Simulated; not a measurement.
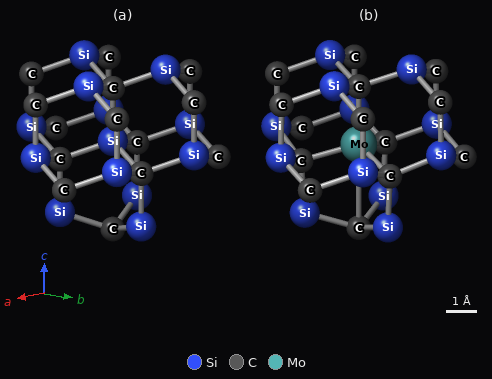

Left: perfect SiC. Right: the same region with one point defect, after relaxing the atoms in a supercell of 192 sites. A ball-and-stick model of the atoms within 3.8 Å of one point, seen from a free direction.

Level of theory: DFT, PBEsol, PAW, plane waves. (plane-wave cutoff 420 eV; k-point mesh 1 × 1 × 1; mesh shifted by (0.25, 0.25, 0.25); collinear spin) Fermi-Dirac smearing of 0.01 eV. The axes drawn are those of the host's conventional cell.

What kind of defect was made?

Answer. A silicon atom is replaced by molybdenum.

The charge state of the cell is 0.

What does the relaxation do around it?

Answer. In the host the Si atom has 4 C at 1.88 to 1.89 Å; the Mo atom ends with 4 C at 2.02 to 2.07 Å. Of the host's atoms, a carbon atom moves furthest from its site, by 0.17 Å. The Mo atom itself moves 0.12 Å from where it was put. The cell's net moment is 2.00 μB.

Cost: the PBEsol relaxation behind this (192 atoms in its input) took 25 s (wall time) on one NVIDIA GB300 GPU, with 8 threads of Arm Neoverse V2. The machine was shared with other jobs. The program was a development build.
